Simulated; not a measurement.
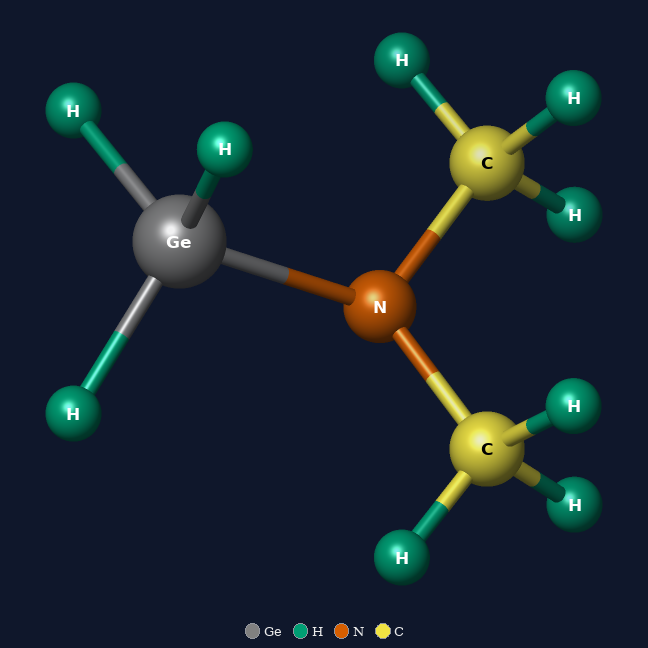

Rendered structure (ball-and-stick style).

The computed structure is the end point of a PBE0-D4/def2-TZVP optimisation.

What is the molecular formula?

Answer. C2H9GeN, 13 atoms: 2 carbon, 9 hydrogen, 1 germanium and 1 nitrogen.

How many atoms are distinct by symmetry?

Answer. 8: 1 Ge, 2 H, 1 H, 1 N, 2 C, 2 H, 2 H, 2 H.

Which point group does it belong to?

Answer. Cs.

Count the bonded pairs by element.

Answer. 6 C–H, 3 Ge–H, 2 C–N, 1 Ge–N. Sticks follow a distance rule.

A run of the PBE0-D4/def2-TZVP relaxation behind this (13 atoms in its input) took 8.5 s (wall time) on 8 threads of Arm Neoverse V2. The host was shared, so the time is rough. The program was a development build.
